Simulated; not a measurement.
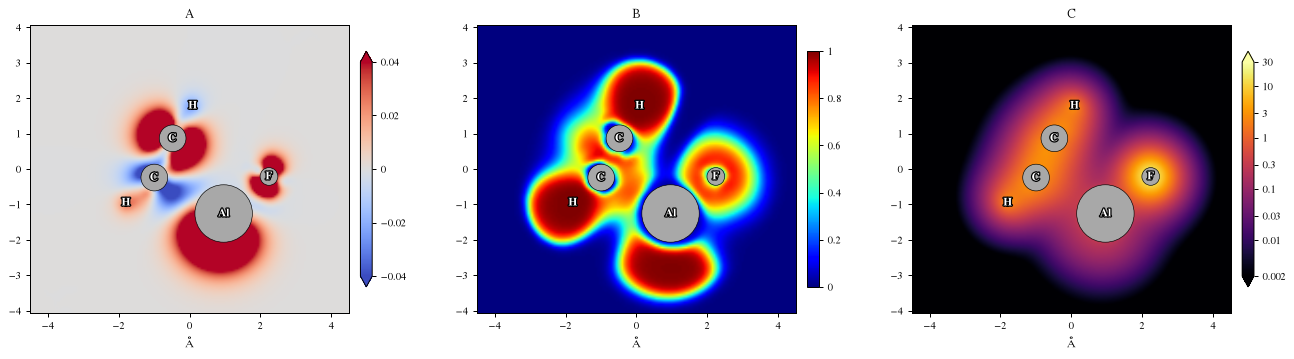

C₂H₂AlF (SMILES [CH]=[CH][Al+][F]) (charge +1, doublet): 3 fields on the molecular plane, with unlabelled colour scales. Grey discs cover the atomic cores.

Geometry: B3LYP-D3(BJ)/6-311G**.

Theory: isolated molecule in a Gaussian basis; Kohn-Sham density functional theory, functional PBE0.

```xyz
6

C    -1.6453   -0.4402    0.3463
C    -0.6659   -0.1188    1.0037
Al   -0.6672    0.1087   -1.5507
F     0.8673    0.6865   -1.3532
H    -2.6426   -0.8126    0.1834
H     0.2447    0.1919    1.4807
```

### Which field does each panel show? The fields are: electron density, electron localisation function and spin density.

Panel A: spin density (confined to the atoms that carry the unpaired spin). Panel B: electron localisation function. Panel C: electron density. From the grid: C–C (1.22 Å): the density is about 2.8 e/Å³ at the midpoint; the ELF peaks at about 0.85 between the atoms; a short, multiple covalent bond. Al–F (1.65 Å): the density is about 0.92 e/Å³ at the midpoint; the ELF peaks at about 0.85 in the valence shell of F, 0.6 Å from its nucleus, and is about 0.30 at the midpoint.

Run time: the run behind this (6 atoms in its input) took 4.8 s (wall time) on 2 threads of Intel Xeon Platinum 8375C (Ice Lake). Command: `dft run input.yaml --threads 2 --pin off --max-ram 4350MiB --events-out events.jsonl --progress --plain --runs-dir runs`. The host was shared, so the time is rough. The program was a development build.
